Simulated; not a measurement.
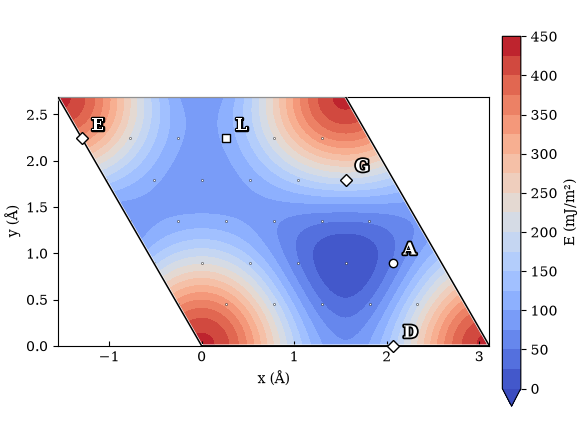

A bilayer of two HfO₂ sheets of the 1H type, the upper one turned by 180 degrees about the normal (6 atoms in the cell). 
- The upper layer of a bilayer is slid over the lower one; relaxed at each slide: nothing; the origin of the map has O6 above O2; the distance between the facing planes is held at 2.50 Å.
- Places are given modulo a cell vector. The map is drawn in real space over the plane of the slide.
- The grid has 6 × 6 points; 10 points were computed and 26 follow by symmetry.
- Energies are in mJ/m², from the lowest grid point.
- At a held distance the lowest stacking need not be the one that binds best once the distance relaxes.
- Computed with DFT PBE+D3(BJ), scalar-relativistic, plane waves, PAW. Settings: cutoff 420 eV, k-mesh 9×9×1, gaussian smearing 0.05 eV, no spin polarisation.

In the figure: filled contours, dots at the grid points, the outline of one cell of the plane, lettered points. Between grid points the surface is interpolated.

Is D the lowest point of the computed grid?

No. D lies 163 mJ/m² above the lowest grid point, which is at (4/6, 2/6) of the cell vectors.

What kind of point is each of D, G: minimum, saddle, maximum or slope?

D: on a slope; G: on a slope. (In these two coordinates alone; a stationary point may lie a little off the grid point.)

PAW datasets: the set soft_1.

Timing: a run of the calculation behind this (6 atoms in its input) took 9.7 min of wall time on one thread of Arm Neoverse N1. Command: `dft run input.yaml --threads 1 --pin off --max-ram 3072MiB --backend cpu --events-out ev --progress --plain --runs-dir out`. The host was shared with other jobs. The program was a development build.
